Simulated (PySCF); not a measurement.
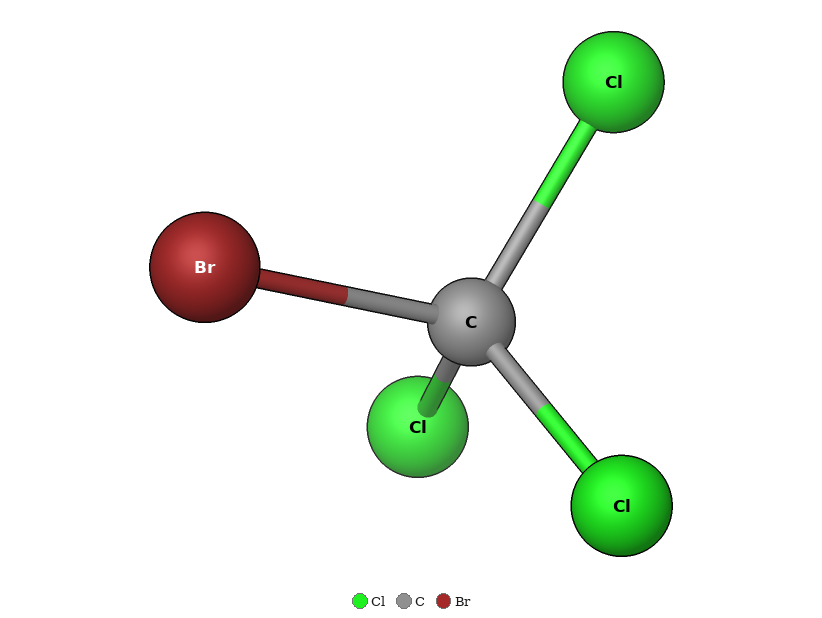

(Drawn from a calculation with PySCF.)

A ball-and-stick model of a molecule. Every bond is drawn as one stick, whatever its order.

Give the formula.

CBrCl₃, 5 atoms: 1 carbon, 1 bromine and 3 chlorine.

Name functional groups in it.

Among them: C–Cl bond, C–Br bond.

How many sets of symmetry-equivalent atoms are there?

3: 3 Cl, 1 C, 1 Br.

Which point group does it belong to?

C3v.

Give a SMILES string for it.

ClC(Cl)(Cl)Br

The PBE0-D3(BJ)/def2-SVP geometry optimisation behind this (5 atoms in its input) needed 58 s of wall time on one thread (processor not recorded).
